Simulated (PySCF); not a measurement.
# InN (triplet): what the fields show

| atom | x (Å) | y (Å) | z (Å) |
| --- | --- | --- | --- |
| In | 0.0000 | 0.0000 | -0.2409 |
| N | 0.0000 | 0.0000 | 1.9771 |

Core potentials replace the inner electrons of In.

All numbers below come from PBE0/def2-TZVPPD, non-relativistic Hamiltonian with scalar-relativistic core potentials where named, at a bond length of 2.218 Å in PySCF 2.14.0.

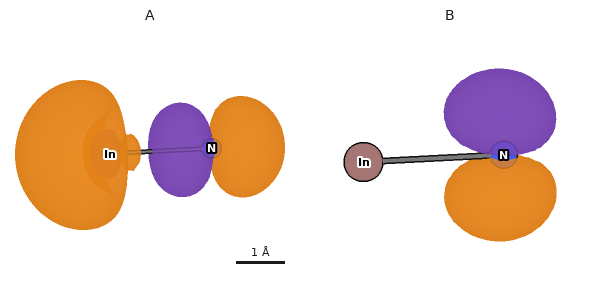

Figure 1. Two frontier α-spin orbitals, each drawn at the value that holds 80 % of its norm (orange and purple are the two phases), in no order; of a degenerate pair one member is drawn.

**Name the orbitals and rank them from lowest to highest energy.**

Orbital B: π, occupied in this spin, −8.30 eV; mainly on N (95 %).
Orbital A: σ, occupied in this spin, −6.27 eV; shared between the atoms (In 50 %, N 50 %).

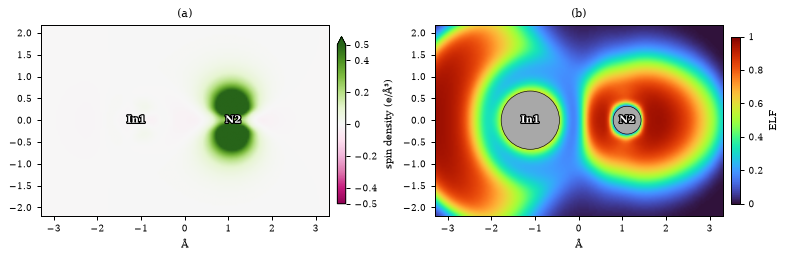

Figure 2. (a) spin density; (b) ELF on a plane that holds the molecular axis. Grey discs cover the atomic cores in the ELF map.

**Describe what can be read from this map.**

The plane passes through In and N nuclei. In–N (2.22 Å): the ELF is about 0.25 at the midpoint. The ELF also peaks beside N2, away from the bonds: non-bonding electrons, paired or unpaired. The unpaired spin (2 electrons) lies mostly on N2 (about 1.9) and In1 (about 0.1), in electrons by Hirshfeld's partition.

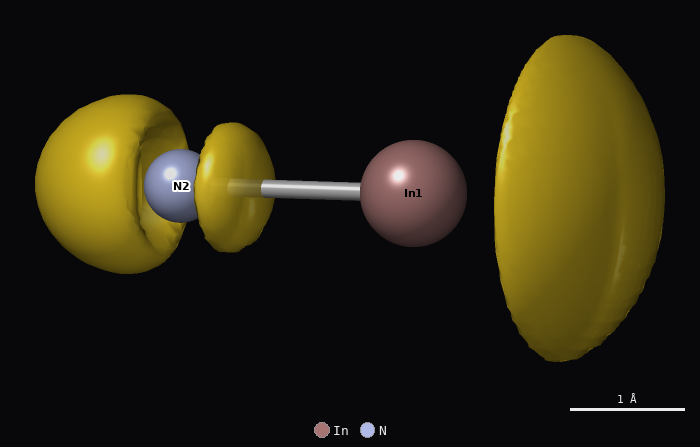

Figure 3. Isosurface of the electron localisation function at 0.85 (yellow), seen from one side. Core shells and regions of very low density are left out.

**Where are the electrons localised?**

At this value the surface marks out one lobe of the valence shell of N pointing towards In, one lobe on In, pointing away from the bonds (non-bonding electrons) and one lobe on N, pointing away from the bonds (non-bonding electrons).

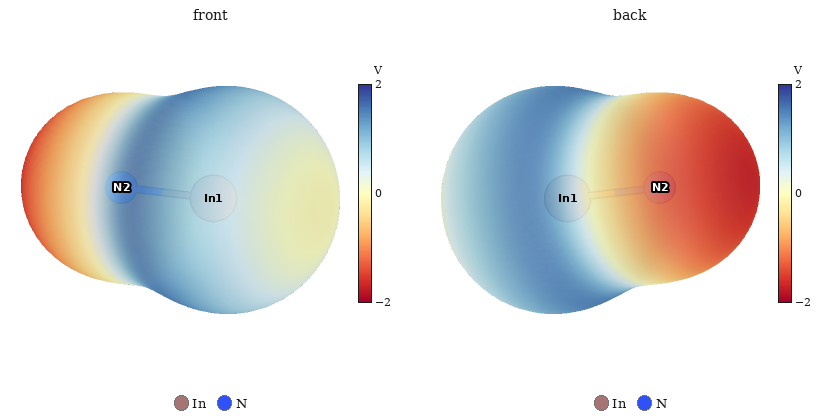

Figure 4. The electrostatic potential painted on the density surface at 0.001 e/bohr³, seen from the front and from behind; red is negative and blue positive.

**Describe the electrostatic potential map.**

The most negative region (about −1.8 V, or −42 kcal/mol for a unit charge) lies over N2, the most positive (about +1.5 V, or +35 kcal/mol for a unit charge) over In1. N2 is a likely acceptor of a hydrogen bond.
